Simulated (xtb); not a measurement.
**Frequency calculation, with input and output: CH$_{5}$ClGeP (charge −1) (part 1 of 2)**

- system: CH$_{5}$ClGeP, charge −1, SMILES [CH3][Ge-]([PH2])[Cl]
- method: GFN2-xTB (xtb 6.7.1)

The geometry was optimised with GFN2-xTB.

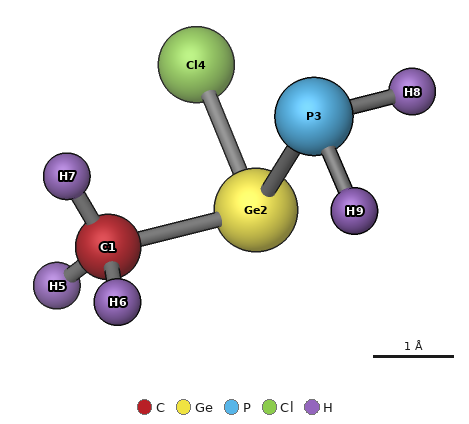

The structure (ball-and-stick view, seen at a tilt; atoms are numbered from 1 in the order of the input). Sticks mark near contacts. Bond lengths as drawn: Cl–Ge 2.29 Å, C–Ge 2.07 Å, C–H 1.09 Å, Ge–P 2.44 Å and H–P 1.38 Å.

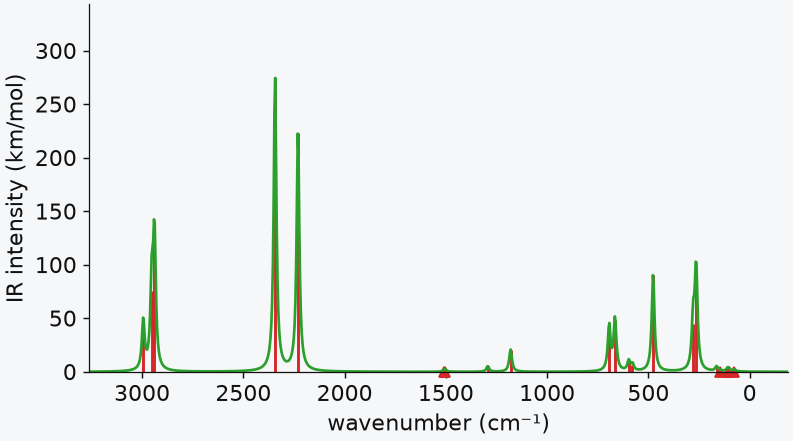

Harmonic infrared spectrum, unscaled: sticks (degenerate modes added up, dark ones marked on the axis) with a Lorentzian envelope of 16 cm⁻¹ full width, scaled to the tallest stick. 21 modes from 76 to 2994 cm⁻¹, none imaginary. The strongest line is at 2343 cm⁻¹ (275 km/mol).

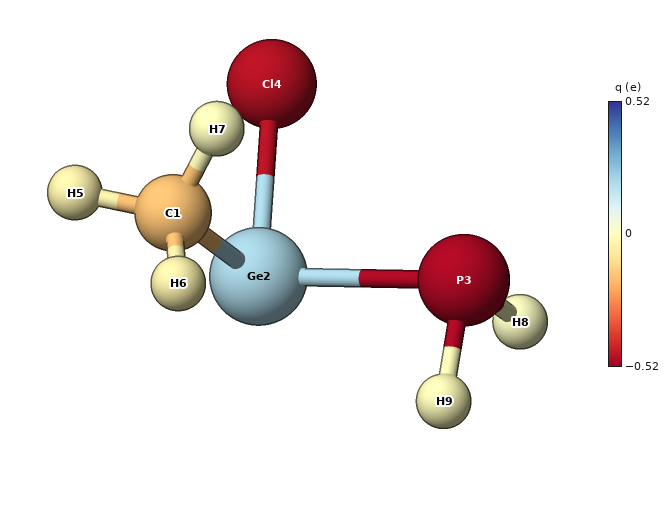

Mulliken charges, as the colour of each atom (ball-and-stick view, seen at a tilt; atoms are numbered from 1 in the order of the input). By element: C −0.16, Ge +0.20, P −0.49, Cl −0.47 and H −0.03 to +0.01 e.

These pictures come from the run below.

The input (struc.tmol):
```
$coord
     -0.686594192860      2.456625064752     -1.054807328244  c
     -1.790194249642     -1.184159081474     -0.168922618280  ge
      2.153324021750     -2.111239820954      2.028375330390  p
     -0.741736401177     -2.843357516157     -4.033620413014  cl
     -2.075618483505      3.386597085203     -2.265970596039  h
     -0.507448156246      3.582013663751      0.665391465742  h
      1.125672057917      2.497348662738     -2.024936028843  h
      1.405937339460     -4.546964514768      2.594253818409  h
      1.116676961564     -1.236882440351      4.260255267140  h
$end
```

File xtb.inp:
```
$symmetry
   desy=0.0001
$end
```

Run as:
```bash
xtb struc.tmol --gfn2 -I xtb.inp --hess --chrg -1 --parallel 1 > struc.out
```

The program's output:
```
* xtb version 6.7.1
   ID    Z sym.   atoms
    1    6 c      1
    2   32 ge     2
    3   15 p      3
    4   17 cl     4
    5    1 h      5-9

           -------------------------------------------------
          |                Calculation Setup                |
           -------------------------------------------------

          program call               : xtb struc.tmol --gfn2 -I xtb.inp --hess --chrg -1 --parallel 1
          coordinate file            : struc.tmol
          omp threads                :                     1

           -------------------------------------------------
          |                 G F N 2 - x T B                 |
           -------------------------------------------------

      * Hamiltonian:
        H0-scaling (s, p, d)           1.850000    2.230000    2.230000
        zeta-weighting                 0.500000
      * Dispersion:
        s8                             2.700000
        a1                             0.520000
        a2                             5.000000
        s9                             5.000000
      * Repulsion:
        kExp                           1.500000    1.000000
        rExp                           1.000000
      * Coulomb:
        alpha                          2.000000
        third order                    shell-resolved
        anisotropic                    true
        a3                             3.000000
        a5                             4.000000
        cn-shift                       1.200000
        cn-exp                         4.000000
        max-rad                        5.000000

          ...................................................
          :                      SETUP                      :
          :.................................................:
          :  # basis functions                  39          :
          :  # atomic orbitals                  36          :
          :  # shells                           16          :
          :  # electrons                        26          :
          :  max. iterations                   250          :
          :  Hamiltonian                  GFN2-xTB          :
          :  restarted?                      false          :
          :  GBSA solvation                  false          :
          :  PC potential                    false          :
          :  electronic temp.          300.0000000     K    :
          :  accuracy                    1.0000000          :
          :  -> integral cutoff          0.2500000E+02      :
          :  -> integral neglect         0.1000000E-07      :
          :  -> SCF convergence          0.1000000E-05 Eh   :
          :  -> wf. convergence          0.1000000E-03 e    :
          :  Broyden damping             0.4000000          :
          :  net charge                         -1          :
          :  unpaired electrons                  0          :
          ...................................................

 iter      E             dE          RMSdq      gap      omega  full diag
   1    -13.9899772 -0.139900E+02  0.897E+00    3.34       0.0  T
   2    -14.0292080 -0.392308E-01  0.629E+00    3.72       1.0  T
   3    -14.0478303 -0.186223E-01  0.263E+00    3.99       1.0  T
   4    -14.0177420  0.300884E-01  0.369E+00    3.50       1.0  T
   5    -14.0569311 -0.391891E-01  0.579E-01    3.76       1.0  T
   6    -14.0576212 -0.690144E-03  0.244E-01    3.82       1.0  T
   7    -14.0575873  0.339302E-04  0.216E-01    3.80       1.0  T
   8    -14.0577283 -0.140979E-03  0.843E-02    3.82       1.0  T
   9    -14.0577598 -0.315851E-04  0.315E-02    3.81       1.1  T
  10    -14.0577631 -0.322706E-05  0.118E-02    3.81       2.8  T
  11    -14.0577632 -0.173627E-06  0.505E-03    3.81       6.6  T
  12    -14.0577633 -0.394536E-07  0.233E-03    3.81      14.3  T
  13    -14.0577633 -0.110248E-07  0.119E-03    3.81      28.0  T
  14    -14.0577633 -0.292945E-08  0.413E-04    3.81      80.8  T
  15    -14.0577633 -0.180957E-09  0.168E-04    3.81     198.1  T

   *** convergence criteria satisfied after 15 iterations ***

         #    Occupation            Energy/Eh            Energy/eV
      -------------------------------------------------------------
         1        2.0000           -0.8627107             -23.4756
       ...           ...                  ...                  ...
         7        2.0000           -0.2977735              -8.1028
         8        2.0000           -0.2663398              -7.2475
         9        2.0000           -0.2509188              -6.8278
        10        2.0000           -0.2429911              -6.6121
        11        2.0000           -0.2399608              -6.5297
        12        2.0000           -0.2071386              -5.6365
        13        2.0000           -0.1756004              -4.7783 (HOMO)
        14                         -0.0356771              -0.9708 (LUMO)
        15                         -0.0090755              -0.2470
        16                          0.0036230               0.0986
        17                          0.0628517               1.7103
        18                          0.1257824               3.4227
       ...                                ...                  ...
        36                          1.1784756              32.0680
      -------------------------------------------------------------
                  HL-Gap            0.1399233 Eh            3.8075 eV
             Fermi-level           -0.1056387 Eh           -2.8746 eV

 SCC (total)                   0 d,  0 h,  0 min,  0.010 sec
 SCC setup                      ...        0 min,  0.000 sec (  1.013%)
 Dispersion                     ...        0 min,  0.000 sec (  0.367%)
 classical contributions        ...        0 min,  0.000 sec (  0.171%)
 integral evaluation            ...        0 min,  0.002 sec ( 15.785%)
 iterations                     ...        0 min,  0.006 sec ( 56.125%)
 molecular gradient             ...        0 min,  0.003 sec ( 25.356%)
 printout                       ...        0 min,  0.000 sec (  0.971%)

         :::::::::::::::::::::::::::::::::::::::::::::::::::::
         ::                     SUMMARY                     ::
         :::::::::::::::::::::::::::::::::::::::::::::::::::::
         :: total energy             -13.981490901627 Eh    ::
         :: gradient norm              0.000020148930 Eh/a0 ::
         :: HOMO-LUMO gap              3.807506675032 eV    ::
         ::.................................................::
         :: SCC energy               -14.057754802227 Eh    ::
         :: -> isotropic ES            0.101331315357 Eh    ::
         :: -> anisotropic ES         -0.002996341173 Eh    ::
         :: -> anisotropic XC          0.001211195444 Eh    ::
         :: -> dispersion             -0.007533248754 Eh    ::
         :: repulsion energy           0.076263900600 Eh    ::
         :: add. restraining           0.000000000000 Eh    ::
         :: total charge              -1.000000000000 e     ::
         :::::::::::::::::::::::::::::::::::::::::::::::::::::

           -------------------------------------------------
          |                Numerical Hessian                |
           -------------------------------------------------
step length          :   0.00500
SCC accuracy         :   0.30000
Hessian scale factor :   1.00000
frozen atoms in %    :   0.00000    0
RMS gradient         :   0.00002
estimated CPU  time      0.01 min

writing file <hessian>.

 projected vibrational frequencies (cm⁻¹)
eigval :       -0.00    -0.00    -0.00     0.00     0.00     0.00
eigval :       75.50    99.95   107.80   145.83   163.48   264.36
eigval :      279.08   476.83   578.68   596.98   665.02   693.70
eigval :     1180.56  1293.23  1502.18  1506.98  2230.30  2343.45
eigval :     2938.97  2952.18  2994.25
           -------------------------------------------------
          |                Property Printout                |
           -------------------------------------------------

    * Orbital Energies and Occupations
```

The xtb run behind this (9 atoms in its input) took 0.46 s on one thread of AMD EPYC 7R43 (Zen 3). The host was shared with other jobs, which can slow a run.
